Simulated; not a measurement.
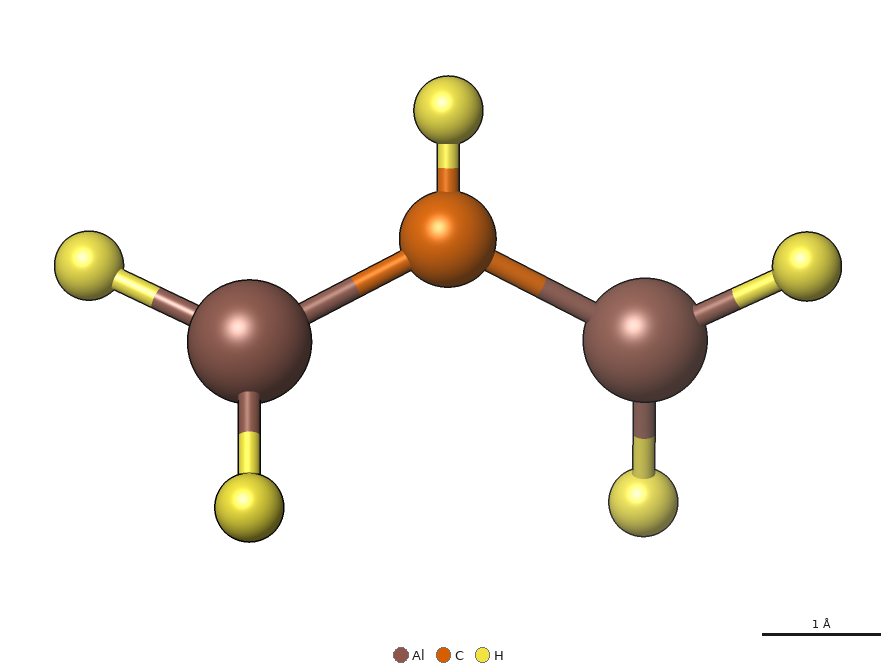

Every bond is drawn as one stick, whatever its order.

State: neutral, doublet. The geometry was computed by an optimisation with PBE0-D4/def2-TZVP. No frequency run is at hand to confirm it as a minimum.

Which formula does it have?

Answer. CH5Al2, 8 atoms: 1 carbon, 5 hydrogen and 2 aluminium.

How many bonds of each kind are drawn?

Answer. 4 Al–H, 2 C–Al, 1 C–H.

What is its SMILES?

Answer. [AlH2][CH][AlH2]

The parts below concern this one geometry. Atoms keep their numbers from picture to picture.

**Electronic properties**

No frequency run is at hand to confirm it as a minimum. Level of theory: UKS PBE0-D4/def2-TZVPP.

Give the ⟨S²⟩ of the determinant at this level.

Answer. 0.754.

Give the dispersion correction at this level.

Answer. −11.1 kJ/mol.

What is the HOMO energy (Kohn–Sham orbital)?

Answer. −7.33 eV.

**Dipole moment**

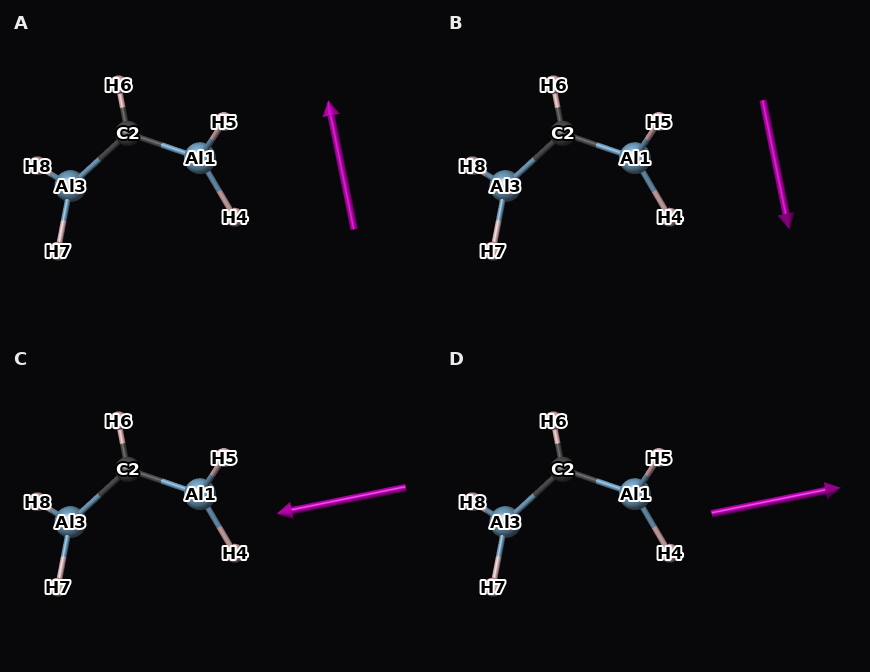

The same molecule four times, each with an arrow. No frequency run is at hand to confirm it as a minimum. Properties computed with UKS PBE0-D4/def2-TZVP.

Which arrow points along the dipole moment, from the negative to the positive end?

Answer. A. The dipole moment is 0.91 D; it points from the side of H4, H7 to the side of H6 (the outermost atoms at the two ends).

**Charges**

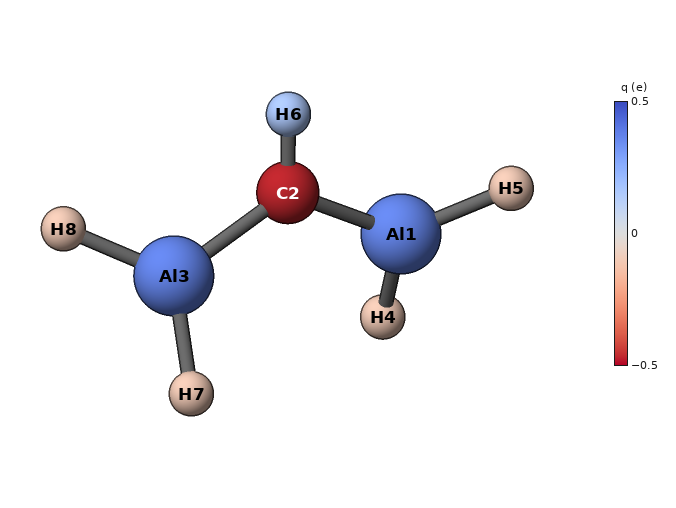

Atoms are coloured by their Mulliken charges. No frequency run is at hand to confirm it as a minimum. Properties computed with UKS PBE0-D4/def2-TZVP.

Give the Mulliken charges atom by atom.

| atom | value (e) |
| --- | --- |
| Al1 | 0.36 |
| C2 | −0.47 |
| Al3 | 0.36 |
| H4 | −0.10 |
| H5 | −0.10 |
| H6 | 0.15 |
| H7 | −0.10 |
| H8 | −0.10 |

Mulliken values depend strongly on the basis set and can even reverse the polarity of a bond.

Wall-clock times with 8 atoms in the input: PBE0-D4/def2-TZVPP, 5.5 s; PBE0-D4/def2-TZVP relaxation, 56 s. They ran on 2 threads of Arm Neoverse V1. Launch command: `dft run in.yaml --threads 2 --pin off --events-out ev --progress --plain --max-ram 4352MiB`. The times give a sense of scale, and aren't a controlled comparison. The hosts were shared with other jobs. The program was a development build.
